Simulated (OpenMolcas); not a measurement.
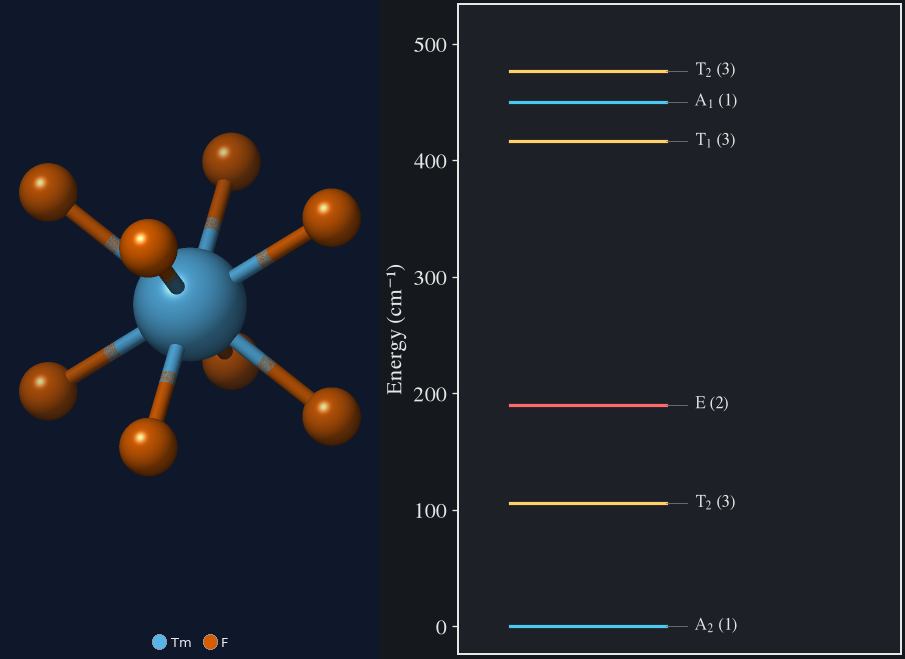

Tm³⁺ (4f¹²) as a dopant in SrF₂, a cluster with its 8 nearest F⁻ at 2.271 Å (cube) embedded in model potentials and point charges; the geometry was set, not optimised, and its levels. Labels give the representation in O, Td, D4 or D3 as the site allows (double group for half-integer spin) where it could be assigned and, in brackets, the degeneracy; spin-free states, where drawn, share the zero of the spin-orbit levels. The calculation used state-averaged CASSCF, active space 12 electrons in the shell 4f, basis ANO-RCC-VDZP on all atoms, DKH2 scalar Hamiltonian, spin-orbit coupling by RASSI with atomic mean-field integrals (OpenMolcas).

Question: What does the figure show?

Answer: The ground level is A₂, non-degenerate, 99 % from states of spin multiplicity 3, effective J = 6.00, with |mJ| = 2 the largest share (69 %). The next level lies at 105 cm⁻¹ (T₂). The lowest J multiplet spreads over 477 cm⁻¹. The active orbitals hold 99 to 100 % metal character (Löwdin), and the Mulliken charge of the metal is +2.43.

Note: the geometry is set by hand, with no relaxation and no charge compensation.

The OpenMolcas run behind this (21 atoms in its input) took 39 s on one thread of Arm Neoverse V1. Launch command: `OMP_NUM_THREADS=1 MOLCAS_MEM=2457 MOLCAS_PROJECT=a pymolcas a.inp > a.log`. The host was shared, so the time is rough.
